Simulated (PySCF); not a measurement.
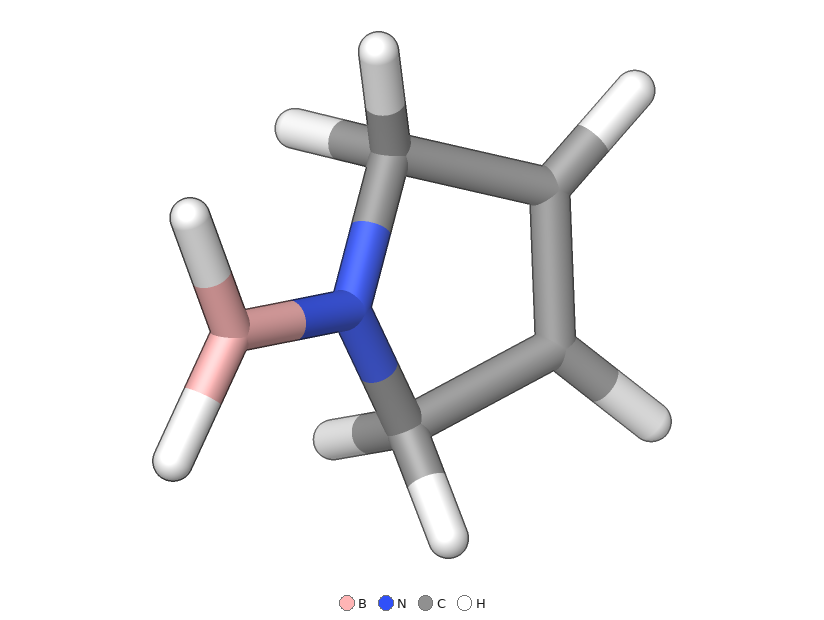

Geometry: a frame of a GFN2-xTB molecular-dynamics simulation, not a minimum. Properties computed with PBE0/pcSseg-1, gas phase (PySCF 2.14.0).

Computed properties:

The species is C4H8BN (`BN1CC=CC1`).
- dipole moment: 1.88 D
- HOMO energy (Kohn–Sham orbital): −6.91 eV
- LUMO energy (Kohn–Sham orbital): −0.14 eV
- HOMO–LUMO gap: 6.77 eV

Cost: the PBE0/pcSseg-1 NMR shielding run behind this (14 atoms in its input) needed 36 s (wall time) on one thread (processor not recorded).
